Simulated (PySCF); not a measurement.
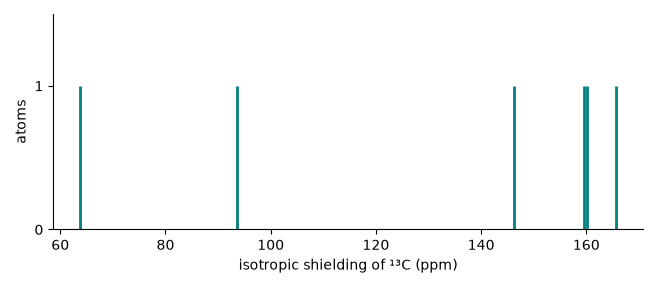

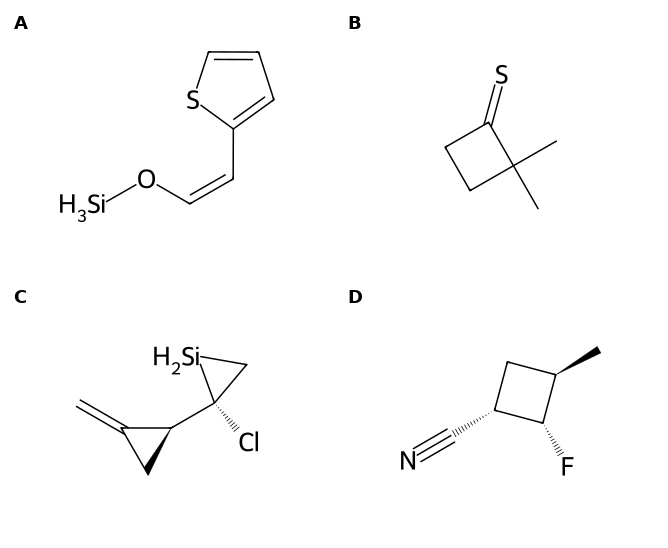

The sticks are computed shieldings of one of the molecules, for one fixed geometry (GFN2-xTB) with near-equal lines merged to their mean. Low shielding means a high chemical shift. Method: GIAO PBE0/pcSseg-1 NMR shielding, non-relativistic, gas phase (PySCF 2.14.0).

### Which molecule gives this pattern?

D, `C[C@@H]1C[C@@H](C#N)[C@H]1F`. Its 6 C atoms give lines at 63.7, 93.6, 146.2, 159.6, 160.2, 165.6 ppm.

The geometry is semi-empirical. Around Si such bond lengths and angles can be off by a tenth of an ångström or more and by several degrees, and values that hang on the shape move with them.

Timing: 4 timed runs behind this (PBE0/pcSseg-1 NMR shielding; inputs of 16 to 17 atoms) needed 33 to 62 s of wall time each, on one thread of various Arm Neoverse processors. The hosts were shared with other jobs, which can slow a run.
